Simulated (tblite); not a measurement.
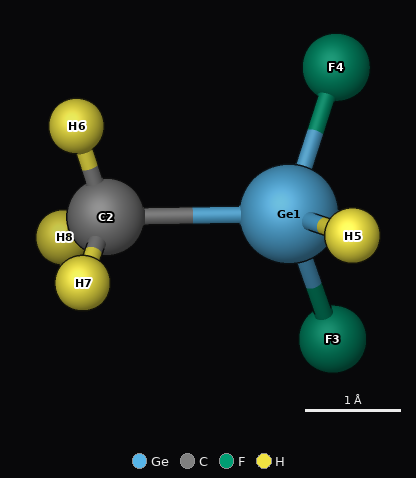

Fig. 1: The structure as given in the input (ball-and-stick view, seen at a tilt; atoms are numbered from 1 in the order of the input). Sticks mark near contacts.

## Geometry relaxation of CH4F2Ge

System: CH4F2Ge, SMILES [CH3][GeH]([F])[F].
Method: GFN2-xTB geometry optimisation, gas phase (tblite 0.8.0).

**The input**
```
{"job": {"kind": "relax", "xc": "GFN2-xTB", "basis": "xTB"}, "charge": 0, "multiplicity": 1}
Ge    -0.906034    -1.121135     0.287837
C      0.406427    -2.358205    -0.440936
F     -2.152304    -0.832571    -0.910797
F     -1.581862    -1.759033     1.767530
H     -0.196113     0.217040     0.575983
H      0.938428    -2.792069     0.364615
H      1.070087    -1.844877    -1.042151
H     -0.083664    -3.085092    -0.961438
```

The first line tells a small driver script what to run in tblite; the rest is the geometry in Å.

Hardware: 1 CPU thread, shared host.

Command:
```bash
OMP_NUM_THREADS=1 python <driver script> task.json out
```

**The program's output**
```
step      E/eV     max force
  0    -425.72615    2.758
  1    -425.87900    0.779
  2    -425.91443    0.564
  3    -425.94330    0.603
  4    -425.97235    0.620
  5    -426.01193    0.571
  6    -426.03581    0.390
  7    -426.04615    0.346
  8    -426.05343    0.300
  9    -426.05915    0.301
 10    -426.06443    0.206
 11    -426.06778    0.213
 12    -426.07023    0.173
 13    -426.07238    0.189
 14    -426.07414    0.153
 15    -426.07528    0.102
 16    -426.07606    0.091
 17    -426.07691    0.133
 18    -426.07821    0.194
 19    -426.07980    0.191
 20    -426.08105    0.107
 21    -426.08170    0.085
 22    -426.08216    0.081
 23    -426.08265    0.070
 24    -426.08296    0.052
 25    -426.08306    0.017
 26    -426.08308    0.013
 27    -426.08309    0.012
 28    -426.08312    0.018
 29    -426.08315    0.020
 30    -426.08318    0.014
 31    -426.08320    0.012
 32    -426.08321    0.011
 33    -426.08323    0.014
 34    -426.08324    0.014
 35    -426.08326    0.011
 36    -426.08327    0.011
 37    -426.08328    0.012
 38    -426.08330    0.023
 39    -426.08335    0.041
 40    -426.08347    0.067
 41    -426.08373    0.102
 42    -426.08409    0.121
 43    -426.08461    0.089
 44    -426.08532    0.037
 45    -426.08531    0.093
 46    -426.08561    0.044
 47    -426.08573    0.040
 48    -426.08604    0.047
 49    -426.08615    0.023
 50    -426.08621    0.018
 51    -426.08623    0.007
```

**Trajectory as extended XYZ (Å, eV, eV/Å), 13 of the 27 frames kept, from step=0 to step=51**
```
8
Properties=species:S:1:pos:R:3:forces:R:3 step=0 energy=-425.72615
Ge   -0.9060   -1.1211    0.2878    0.7210   0.6800  -0.0440
C     0.4064   -2.3582   -0.4409   -0.6050   0.7810   1.7300
F    -2.1523   -0.8326   -0.9108   -0.0430  -0.0240   0.3350
F    -1.5819   -1.7590    1.7675   -0.1700   0.1530  -0.1960
H    -0.1961    0.2170    0.5760   -0.6360  -0.0350   0.1700
H     0.9384   -2.7921    0.3646    0.5580  -0.5130   0.7850
H     1.0701   -1.8449   -1.0422    1.2660   1.0060  -1.2910
H    -0.0837   -3.0851   -0.9614   -1.0900  -2.0490  -1.4900
8
Properties=species:S:1:pos:R:3:forces:R:3 step=4 energy=-425.97235
Ge   -0.8611   -1.0717    0.2892    0.1560  -0.4950  -0.1710
C     0.4036   -2.3768   -0.4323    0.2280  -0.1280  -0.0130
F    -2.1501   -0.8339   -0.8665    0.0100   0.0450   0.2450
F    -1.5965   -1.7331    1.7354   -0.0550   0.2080  -0.1970
H    -0.2599    0.2419    0.6026   -0.2090   0.5290   0.2470
H     0.9658   -2.8225    0.4010   -0.1810   0.0530  -0.4140
H     1.0989   -1.8238   -1.0794   -0.1770  -0.3670   0.1420
H    -0.1057   -3.1558   -1.0094    0.2270   0.1550   0.1600
8
Properties=species:S:1:pos:R:3:forces:R:3 step=8 energy=-426.05343
Ge   -0.8010   -1.0707    0.2762   -0.0950   0.2220   0.0860
C     0.4269   -2.4131   -0.4476   -0.0500   0.1560   0.0030
F    -2.1477   -0.8289   -0.7927   -0.0100   0.0100  -0.0350
F    -1.6185   -1.6808    1.6797   -0.0100  -0.0200   0.0450
H    -0.3597    0.3254    0.6602   -0.1140  -0.1180  -0.0080
H     0.9737   -2.8527    0.3763    0.1160  -0.1330  -0.0020
H     1.1053   -1.8710   -1.0943    0.2200  -0.1460  -0.1430
H    -0.0841   -3.1840   -1.0172   -0.0570   0.0280   0.0530
8
Properties=species:S:1:pos:R:3:forces:R:3 step=12 energy=-426.07023
Ge   -0.8015   -1.0502    0.2823    0.0470  -0.1100  -0.0480
C     0.4358   -2.3988   -0.4478    0.0980  -0.0810  -0.0270
F    -2.1503   -0.8247   -0.7840   -0.0060  -0.0020  -0.0630
F    -1.6252   -1.6724    1.6763    0.0160  -0.0450   0.0370
H    -0.4031    0.3363    0.6766   -0.0160   0.0900   0.0380
H     0.9880   -2.8759    0.3574   -0.0080   0.0550   0.0390
H     1.1417   -1.9167   -1.1184    0.0130   0.0010  -0.0060
H    -0.0904   -3.1735   -1.0018   -0.1440   0.0910   0.0310
8
Properties=species:S:1:pos:R:3:forces:R:3 step=18 energy=-426.07821
Ge   -0.7894   -1.0527    0.2791   -0.0530   0.1790   0.0510
C     0.4477   -2.3966   -0.4481    0.0090  -0.0330  -0.0350
F    -2.1395   -0.8307   -0.8017    0.0770  -0.0420   0.0070
F    -1.6109   -1.6884    1.6771    0.0470  -0.0340  -0.0420
H    -0.4308    0.3502    0.6897   -0.0290  -0.0260   0.0000
H     0.9928   -2.8736    0.3601   -0.0160  -0.0270   0.0250
H     1.1588   -1.9412   -1.1310   -0.0340   0.0150  -0.0090
H    -0.1337   -3.1428   -0.9845   -0.0010  -0.0330   0.0040
8
Properties=species:S:1:pos:R:3:forces:R:3 step=22 energy=-426.08216
Ge   -0.7737   -1.0325    0.2812    0.0140  -0.0360  -0.0060
C     0.4464   -2.3955   -0.4467   -0.0070   0.0250   0.0110
F    -2.1114   -0.8459   -0.8103   -0.0160   0.0040  -0.0480
F    -1.5869   -1.7058    1.6604   -0.0030  -0.0300   0.0360
H    -0.4638    0.3681    0.7055    0.0190   0.0750   0.0220
H     0.9885   -2.8763    0.3625   -0.0290  -0.0210  -0.0160
H     1.1572   -1.9580   -1.1402   -0.0060   0.0080  -0.0220
H    -0.1613   -3.1301   -0.9717    0.0270  -0.0250   0.0220
8
Properties=species:S:1:pos:R:3:forces:R:3 step=26 energy=-426.08308
Ge   -0.7729   -1.0291    0.2828   -0.0020   0.0000   0.0030
C     0.4451   -2.3927   -0.4461   -0.0030  -0.0050   0.0000
F    -2.1063   -0.8489   -0.8204    0.0040   0.0110  -0.0070
F    -1.5808   -1.7153    1.6628    0.0030   0.0020   0.0040
H    -0.4647    0.3775    0.7093   -0.0070  -0.0050   0.0020
H     0.9833   -2.8786    0.3620    0.0090   0.0060  -0.0010
H     1.1542   -1.9583   -1.1437   -0.0050  -0.0030   0.0010
H    -0.1630   -3.1305   -0.9659    0.0010  -0.0060  -0.0020
8
Properties=species:S:1:pos:R:3:forces:R:3 step=30 energy=-426.08318
Ge   -0.7732   -1.0297    0.2835   -0.0080   0.0060  -0.0100
C     0.4439   -2.3938   -0.4459    0.0100  -0.0050  -0.0060
F    -2.1039   -0.8446   -0.8241    0.0100   0.0030   0.0060
F    -1.5791   -1.7156    1.6647   -0.0040  -0.0010   0.0010
H    -0.4681    0.3773    0.7109   -0.0010  -0.0060   0.0020
H     0.9862   -2.8765    0.3614   -0.0030  -0.0030   0.0030
H     1.1520   -1.9597   -1.1443   -0.0040   0.0070  -0.0090
H    -0.1628   -3.1332   -0.9656    0.0020  -0.0010   0.0120
8
Properties=species:S:1:pos:R:3:forces:R:3 step=34 energy=-426.08324
Ge   -0.7735   -1.0296    0.2829    0.0090  -0.0070   0.0090
C     0.4445   -2.3945   -0.4463   -0.0030   0.0060   0.0040
F    -2.1012   -0.8416   -0.8257   -0.0070   0.0010  -0.0040
F    -1.5789   -1.7160    1.6654   -0.0030   0.0010  -0.0090
H    -0.4706    0.3767    0.7127    0.0040  -0.0020   0.0020
H     0.9873   -2.8760    0.3615    0.0040   0.0050  -0.0010
H     1.1500   -1.9595   -1.1469   -0.0020  -0.0020  -0.0030
H    -0.1626   -3.1354   -0.9629   -0.0020  -0.0020   0.0040
8
Properties=species:S:1:pos:R:3:forces:R:3 step=40 energy=-426.08347
Ge   -0.7716   -1.0311    0.2853   -0.0360   0.0170  -0.0550
C     0.4448   -2.3945   -0.4454    0.0030  -0.0090  -0.0020
F    -2.0947   -0.8301   -0.8333    0.0340  -0.0090   0.0280
F    -1.5872   -1.7199    1.6566   -0.0200  -0.0190   0.0210
H    -0.4706    0.3713    0.7234    0.0130   0.0170   0.0070
H     1.0015   -2.8642    0.3598    0.0100   0.0060  -0.0030
H     1.1372   -1.9619   -1.1607   -0.0050  -0.0080   0.0020
H    -0.1645   -3.1456   -0.9449    0.0010   0.0040   0.0010
8
Properties=species:S:1:pos:R:3:forces:R:3 step=44 energy=-426.08532
Ge   -0.7735   -1.0302    0.2865    0.0230  -0.0250   0.0150
C     0.4453   -2.3958   -0.4407    0.0010   0.0190   0.0020
F    -2.0558   -0.7779   -0.8616    0.0070   0.0100  -0.0050
F    -1.6491   -1.7493    1.6063   -0.0070   0.0000   0.0110
H    -0.4500    0.3502    0.7836   -0.0100  -0.0080  -0.0110
H     1.0832   -2.7927    0.3435   -0.0130   0.0130  -0.0030
H     1.0623   -1.9809   -1.2316   -0.0040  -0.0140  -0.0070
H    -0.1676   -3.1993   -0.8455    0.0050   0.0050  -0.0010
8
Properties=species:S:1:pos:R:3:forces:R:3 step=48 energy=-426.08604
Ge   -0.7722   -1.0339    0.2903   -0.0120   0.0140   0.0220
C     0.4454   -2.3957   -0.4378    0.0270  -0.0320  -0.0210
F    -2.0194   -0.7328   -0.8863    0.0100  -0.0040   0.0070
F    -1.6874   -1.7690    1.5754   -0.0040   0.0000  -0.0060
H    -0.4484    0.3309    0.8259    0.0000   0.0010  -0.0070
H     1.1375   -2.7389    0.3264   -0.0270   0.0140  -0.0250
H     1.0050   -2.0025   -1.2819   -0.0170  -0.0150   0.0210
H    -0.1655   -3.2341   -0.7713    0.0230   0.0220   0.0080
8
Properties=species:S:1:pos:R:3:forces:R:3 step=51 energy=-426.08623
Ge   -0.7720   -1.0344    0.2937   -0.0010  -0.0060  -0.0010
C     0.4458   -2.3965   -0.4377   -0.0040   0.0050   0.0030
F    -2.0059   -0.7174   -0.8916    0.0030   0.0000   0.0000
F    -1.7063   -1.7758    1.5608    0.0000   0.0010   0.0000
H    -0.4446    0.3246    0.8413   -0.0010   0.0020  -0.0010
H     1.1569   -2.7168    0.3171    0.0050  -0.0030   0.0000
H     0.9814   -2.0123   -1.2998    0.0030   0.0050  -0.0030
H    -0.1604   -3.2474   -0.7431   -0.0060  -0.0040   0.0010
```

**Summary**

```csv
quantity,value
outcome,converged
total energy,−426.0862 eV
wall time,0.79 s
peak memory,0.18 GiB
```

Hardware used: one thread of Arm Neoverse N1. The machine was shared with other jobs.
